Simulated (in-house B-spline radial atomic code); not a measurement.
# Er³⁵⁺: symmetry-violating constants of one valence electron

Aim: for Er³⁵⁺, one electron outside the core [Ar] 3d10 4s2 4p1/2^2, the dipole amplitudes that the weak charge of the nucleus induces, the enhancement of an electron EDM and the field-shift constants, at three levels.

Program: an in-house B-spline radial atomic code, version 1. Level of theory: Dirac-Hartree-Fock, RPA and Brueckner orbitals, sums over states, B-spline basis. These are calculated values, not measurements, unless marked.

### 1 Starting point

| Property | Result |
| --- | --- |
| element | erbium (Z = 68) |
| charge | +35 |
| closed core | [Ar] 3d10 4s2 4p1/2^2 |
| nucleus | mass number 166, rms radius 5.252 fm |
| note | closed in jj coupling only |

### 2 The run

Input settings, with the grid that the program derived:

```ini
basis_form = 2
Z = 68
core_configuration = [Ar] 3d10 4s2 4p-2
rms_radius = 5.2516
mass_number = 166
speed_of_light = 137.035999084
box_radius = 1.944
lmax = 6
intervals = 55
virtual_cutoff = 9248.0
```

On the command line:

```bash
$ python run_mb.py task.json out
```

task.json holds these settings.

Results of the run (chosen fields of its result record, rounded):

```text
status: converged
levels_used [hartree]:
  5s1/2: [-35.31562, -35.35345]
  6s1/2: [-22.87193, -22.88968]
  7s1/2: [-12.80055, -12.81832]
  5p1/2: [-33.85896, -33.89604]
  6p1/2: [-22.02792, -22.04611]
  7p1/2: [-12.08068, -12.09969]
  4p3/2: [-55.73404, -55.82455]
  5p3/2: [-32.7886, -32.82604]
  6p3/2: [-21.38473, -21.40466]
  4d3/2: [-50.79199, -50.87845]
  5d3/2: [-30.48168, -30.52028]
  6d3/2: [-20.03486, -20.05671]
  4d5/2: [-50.01404, -50.15355]
  5d5/2: [-30.24388, -30.28432]
  6d5/2: [-19.88176, -19.90409]
lowest_core_excitation [hartree]: 2.21464
```

Run time: 30 s. Hardware: 1 thread of Arm Neoverse N1, shared host; peak memory 0.21 GiB.

States that the finite box pushes up (7p1/2, 7s1/2) are left out of the tables; the next lower states can be squeezed a little too.

Valence levels (eV):

```
state       DHF  Brueckner   shift
5s1/2  -960.987   -962.016   -1.03
6s1/2  -622.377   -622.860  -0.483
5p1/2  -921.349   -922.358   -1.01
6p1/2  -599.410   -599.905  -0.495
4p3/2  -1516.60   -1519.06   -2.46
5p3/2  -892.223   -893.242   -1.02
6p3/2  -581.908   -582.450  -0.542
4d3/2  -1382.12   -1384.47   -2.35
5d3/2  -829.449   -830.499   -1.05
```

### 3 Parity-violating amplitudes

The record's fields for this part:

```text
pnc:
  - ["6s1/2", "5s1/2", 0.0073407, 0.006961, 0.0069745]
  - ["4d3/2", "5s1/2", 0.017491, 0.018152, 0.018176]
  - ["6p1/2", "5p1/2", 0.0064585, 0.0061809, 0.0062045]
  - ["4p3/2", "5p1/2", 0.0104, 0.010181, 0.010221]
  - ["7s1/2", "5s1/2", 0.0058823, 0.0056248, 0.005644]
```

Size of E1 per unit weak charge (10⁻¹¹ e bohr):

```
pair of states       DHF       RPA  Brueckner + RPA
 6s1/2 – 5s1/2  0.007341  0.006961         0.006974
 4d3/2 – 5s1/2   0.01749   0.01815          0.01818
 6p1/2 – 5p1/2  0.006458  0.006181         0.006204
 4p3/2 – 5p1/2   0.01040   0.01018          0.01022
```

### 4 T-violating constants

The record's fields for this part:

```text
edm:
  - ["5s1/2", 174.84, 166.56, 167.03, -0.88748, -0.84555, -0.8479]
  - ["6s1/2", 266.84, 268.24, 269.07, -1.355, -1.3622, -1.3664]
  - ["5p1/2", -182.94, -175.36, -175.86, 0.92866, 0.89026, 0.89275]
  - ["6p1/2", -272.43, -274.18, -275.05, 1.3834, 1.3924, 1.3968]
```

Enhancement factor of the electron EDM:

```
state     DHF     RPA  Brueckner + RPA
5s1/2   174.8   166.6            167.0
6s1/2   266.8   268.2            269.1
5p1/2  -182.9  -175.4           -175.9
6p1/2  -272.4  -274.2           -275.1
```

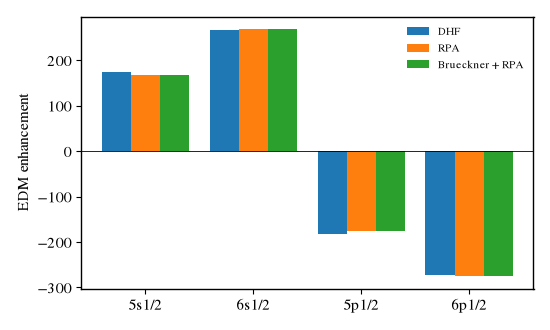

EDM enhancement by state at the three levels.

### 5 Field shifts

From the result record:

```text
field_shift [state, GHz/fm^2 (three levels)]:
  - ["5s1/2", 462.24, 454.63, 456.65]
  - ["6s1/2", 273.96, 268.06, 268.83]
  - ["5p1/2", 26.408, -3.0947, -3.089]
  - ["6p1/2", 16.228, -1.4716, -1.4587]
  - ["4p3/2", 0.0024013, -69.677, -69.91]
  - ["5p3/2", 0.0010797, -25.577, -25.697]
  - ["4d3/2", 1.0991e-05, -63.14, -63.366]
  - ["5d3/2", 5.4949e-06, -24.347, -24.447]
  - ["4d5/2", 2.5722e-07, -60.775, -61.011]
  - ["5d5/2", 1.5137e-07, -23.437, -23.498]
```

Field-shift constants (GHz/fm²):

```
state        DHF     RPA  Brueckner + RPA
5s1/2      462.2   454.6            456.6
6s1/2      274.0   268.1            268.8
5p1/2      26.41  -3.095           -3.089
6p1/2      16.23  -1.472           -1.459
4p3/2   0.002401  -69.68           -69.91
5p3/2   0.001080  -25.58           -25.70
4d3/2  1.099e-05  -63.14           -63.37
5d3/2  5.495e-06  -24.35           -24.45
```

### 6 Results

| quantity | value |
| --- | --- |
| E1 (6s1/2 – 5s1/2) per unit weak charge | 0.006974 × 10⁻¹¹ e bohr |
| EDM enhancement, 5s1/2 | 167.0 |
| atomic EDM per C_SP and nucleon, 5s1/2 | -0.8479 × 10⁻²⁰ e cm |
| field shift, 5s1/2 | 456.6 GHz/fm² |

What this shows: The 6s1/2 – 5s1/2 amplitude changes by -5.2 % from DHF to RPA and by +0.19 % more on Brueckner orbitals. The EDM enhancement of 5s1/2 is 167, so in that state the EDM exceeds the electron's own. It is not the lowest valence state computed (4p3/2). These effects come from s and p1/2 electrons at the nucleus and grow steeply with Z. 4p3/2 has no density at the nucleus, so its DHF field shift is near zero; the RPA value, -69.7 GHz/fm², comes from the core's response and has the opposite sign to that of the s states. Breit, QED, the neutron skin and higher orders are left out.
